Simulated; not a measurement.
CH2NSn: frequency calculation

CH2NSn, multiplicity 2, SMILES N#[C][SnH2], computed with PBE/def2-SVP, UKS, core potentials def2-SVP.

The geometry was optimised with PBE/def2-SVP. Figures and captions count atoms from 1; the log counts them from 0 in places.

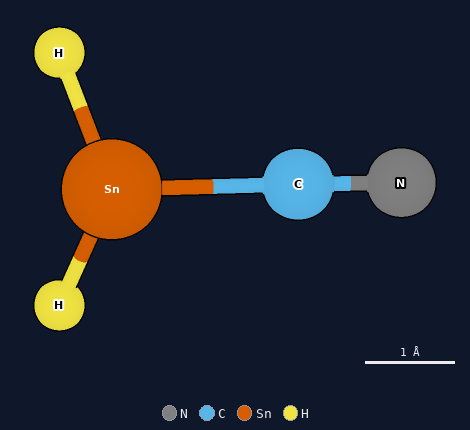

Fig. 1: The structure as given in the input (ball-and-stick view, seen at a tilt). Sticks mark near contacts. Bond lengths as drawn: C–N 1.18 Å, C–Sn 2.14 Å and H–Sn 1.74 Å.

Input file
```yaml
crystal:
  periodic: [false, false, false]
  atoms:
    - symbol: "N"
      position_ang: [0.842396, -1.555861, 1.692172]
    - symbol: C
      position_ang: [0.512491, -0.860410, 0.802415]
    - symbol: Sn
      position_ang: [0.017432, 0.332233, -0.909448]
    - symbol: H
      position_ang: [-1.672692, 0.039734, -1.193493]
    - symbol: H
      position_ang: [0.350273, 1.970804, -0.432946]
basis:
  gaussian: {orbitals: def2-SVP}
total_charge: 0
magnetization: {spin_polarized: true, initial_magnetization: 1}
hamiltonian: {xc: {name: PBE}}
phonons: {temperatures: {t_min: 298.15, t_max: 298.15, t_step: 1}}
```

Hardware: 1 thread of Arm Neoverse V1, 112 GiB of memory available, shared host.

Launch command:
```bash
dft run in.yaml --threads 1 --pin off --max-ram 3480MiB --events-out events.jsonl --progress --plain --runs-dir runs
```

Output
```
Functional definition: PBE
  name "PBE"
  parameter kappa = 0.804
  parameter beta = 0.06672455060314922
  exchange = pbe_x(kappa = kappa, mu = beta*pi^2/3)
  correlation = pbe_c(beta = beta)
737 factors; their error is unknown
mean field evaluation 1: about -8377.4513 eV, gradient 3.3e1 eV
mean field evaluation 2: about -8282.8539 eV, gradient 1.1e2 eV
mean field evaluation 4: about -8381.1150 eV, gradient 2.5e1 eV
mean field evaluation 8: about -8383.6681 eV, gradient 2.1e-1 eV
mean field evaluation 16: about -8383.6480 eV, gradient 1.1e-4 eV
mean field -8383.64798946 eV, -308.0933809721 hartree, gradient 5.9e-5 eV, S^2 0.751229; 0 other end points of the search recorded, 0 dependent functions left out
the calculation of the forces begins
reference -8383.64802335 eV, -308.0933822174 hartree; 19, 18 occupied and 45, 46 virtual orbitals, 737 factors
these checks for a lower state are left out or cut short: stability, starts, cluster_reference, orbital_swaps, neighbouring_geometries, increment
737 factors; their error is unknown
mean field -8383.64796121 eV, -308.0933799337 hartree, gradient 1.7e-6 eV, S^2 0.751233; 0 other end points of the search recorded, 0 dependent functions left out
[... from here on the field's lines of each further geometry are left out, up to the last ...]
the calculation of the forces begins
reference -8383.64801785 eV, -308.0933820153 hartree; 19, 18 occupied and 45, 46 virtual orbitals, 737 factors
these checks for a lower state are left out or cut short: stability, starts, cluster_reference, orbital_swaps, neighbouring_geometries, increment
737 factors; their error is unknown
mean field -8383.64798500 eV, -308.0933808080 hartree, gradient 1.5e-6 eV, S^2 0.751229; 0 other end points of the search recorded, 0 dependent functions left out
the calculation of the forces begins
reference -8383.64801888 eV, -308.0933820533 hartree; 19, 18 occupied and 45, 46 virtual orbitals, 737 factors
Total energy: -8383.64802335 eV, -308.0933822174 hartree
Atom 0 at     0.842396    -1.555861     1.692172 Å, force     0.000349    -0.000941     0.000707 eV/Å
Atom 1 at     0.512491    -0.860410     0.802415 Å, force    -0.000366     0.001059    -0.000729 eV/Å
Atom 2 at     0.017432     0.332233    -0.909448 Å, force    -0.000211     0.000040     0.000201 eV/Å
Atom 3 at    -1.672692     0.039734    -1.193493 Å, force     0.000359     0.000118     0.000023 eV/Å
Atom 4 at     0.350273     1.970804    -0.432946 Å, force    -0.000132    -0.000277    -0.000202 eV/Å
Dipole moment:    -0.180942     0.453374    -0.670338 e Å
Vibrations: 204.29 215.06 389.52 503.86 541.12 651.16 1772.36 1825.50 2195.99 cm⁻¹, zero-point energy 0.514464 eV
```

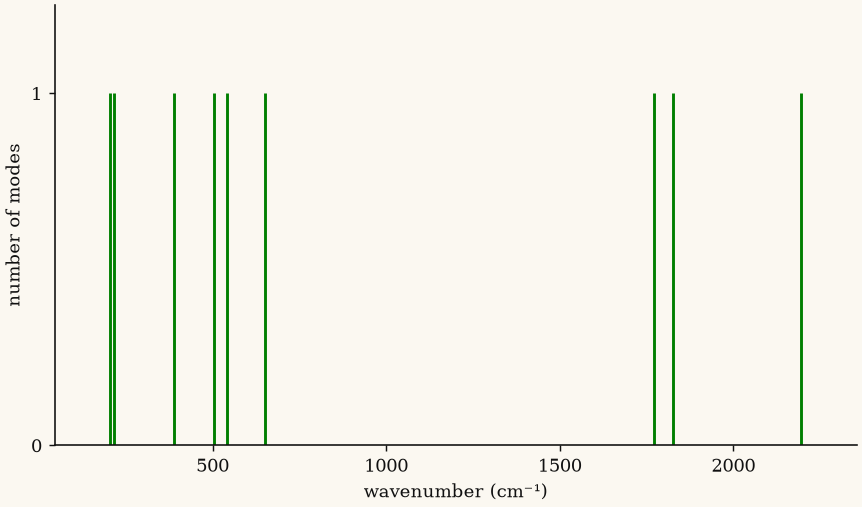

Fig. 2: Harmonic vibrational wavenumbers from the force constants; neighbouring modes closer than 9 cm⁻¹ are counted in one stick. 9 modes from 204 to 2196 cm⁻¹, none imaginary.

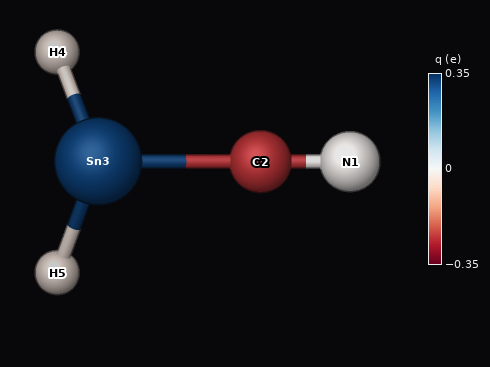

Fig. 3: Mulliken charges, as the colour of each atom (ball-and-stick view, seen on its broad side; atoms are numbered from 1 in the order of the input; Mulliken charges depend strongly on the basis). By element: N −0.01, C −0.25, Sn +0.33 and H −0.04 e.

Key numbers

- outcome: converged
- total energy: −308.093382 hartree
- basis functions: 64
- largest force: 0.001 eV/Å
- ⟨S²⟩: 0.751
- zero-point energy: 0.018906 hartree
- dipole moment: 3.98 D
- wavenumbers, lowest and highest: 204 and 2196 cm⁻¹
- wall time: 43 s
- peak memory: 0.11 GiB
